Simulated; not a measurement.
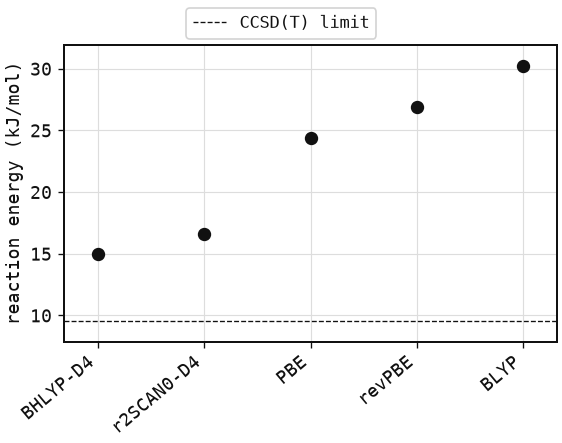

Electronic reaction energy of CH₃FGe ([CH3][Ge][F]) [singlet] + SiH₄O (O[SiH3]) → CH₆GeOSi ([CH3][Ge][O][SiH3]) [singlet] + HF (F) (SMILES in brackets) at several levels (functionals in def2-TZVPP unless a basis is named), isolated molecules at PBE0-D4 triple-zeta geometries, minima by their frequencies, no zero-point or thermal terms. The line is frozen-core CCSD(T) at the basis limit (MP2 extrapolated from triple and quadruple zeta, plus CCSD(T) less MP2 in a smaller set). No dispersion term is added to PBE, revPBE and BLYP.

**What do zero-point energy and temperature add?**

Zero-point change −3.5 kJ/mol; at 298.15 K and 1 bar the CCSD(T) limit plus thermal terms gives an enthalpy of reaction of 9.3 and a free energy of 14.2 kJ/mol (harmonic PBE0-D4 modes, ideal gas).

**Give the values.**

```csv
level,kJ/mol,less CCSD(T) limit
BHLYP-D4,15.0,5.4
r2SCAN0-D4,16.6,7.1
PBE,24.4,14.9
revPBE,26.9,17.3
BLYP,30.2,20.7
CCSD(T) limit,9.5,0.0
```

Note: no scalar relativity up to krypton; outer-core shells are correlated without core-valence functions, which makes the correlated values less sure; one conformer of each flexible molecule.
